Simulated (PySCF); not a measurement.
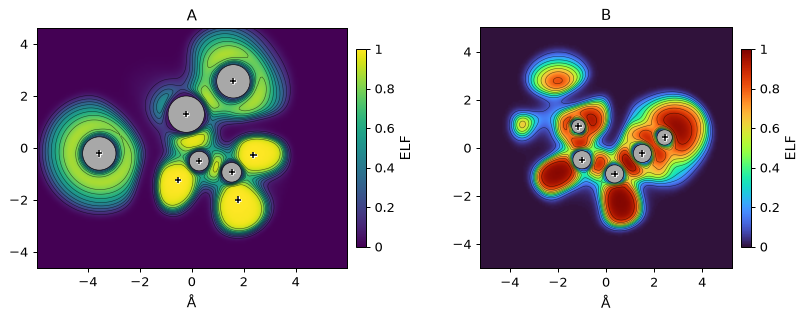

The electron localisation function of 2 systems, each on a plane through atoms (crosses mark nuclei in the plane; grey discs cover the cores).

The calculation used wB97X-D/def2-SVPD, SCF density, gas phase in PySCF 2.14.0.

System 1: C2H6Br2SSi2, the plane of atoms C2, Si3 and Br4. Geometry: GFN2-xTB.

```xyz
13

C    -2.4132    0.3134    0.7980
C    -1.1423    0.4944    0.4700
Si   -0.4131    0.0865   -1.2080
Br   -1.9521   -0.8860   -2.4611
S     1.1621   -1.4028   -1.0517
Si    2.5347   -0.6576    0.3972
Br    2.5614    1.5639    0.3614
H    -2.7950    0.5742    1.7723
H    -3.1291   -0.1045    0.1074
H    -0.4673    0.9245    1.2000
H     0.1066    1.2147   -1.9564
H     2.1005   -1.0091    1.7347
H     3.8424   -1.1110   -0.0152
```

System 2: C4H3F2NO2, the plane of atoms C2, C3 and C5. Geometry: GFN2-xTB.

```xyz
12

N    -2.0069    1.2377    2.0993
C    -1.8273    0.5595    1.1988
C    -1.6160   -0.2668    0.0472
O    -1.1235   -1.5787    0.2457
C    -0.2484   -0.6998   -0.3157
O     0.8274   -0.3178    0.4838
C     1.8433    0.3020   -0.1662
F     2.7953    0.5760    0.7175
F     1.4348    1.4853   -0.6929
H    -2.3660   -0.1632   -0.7346
H     0.0111   -0.8482   -1.3647
H     2.2775   -0.2868   -1.0001
```

Match each panel to its system.

Answer. Panel A is system 1, C2H6Br2SSi2: the plane holds C, Si, Br and H. C–C (1.32 Å): the ELF peaks at about 0.95 between the atoms; a short, multiple covalent bond. Panel B is system 2, C4H3F2NO2: the plane holds N, C and O. C–N (1.14 Å): the ELF peaks at about 0.85 between the atoms: a multiple bond.

Cost: of two timed runs behind this (TDDFT wB97X-D/def2-SVPD; inputs of 12 to 13 atoms), the shorter took 97 s of wall time and the longer 2.9 min, on one thread of Arm Neoverse N1. The hosts were shared with other jobs.
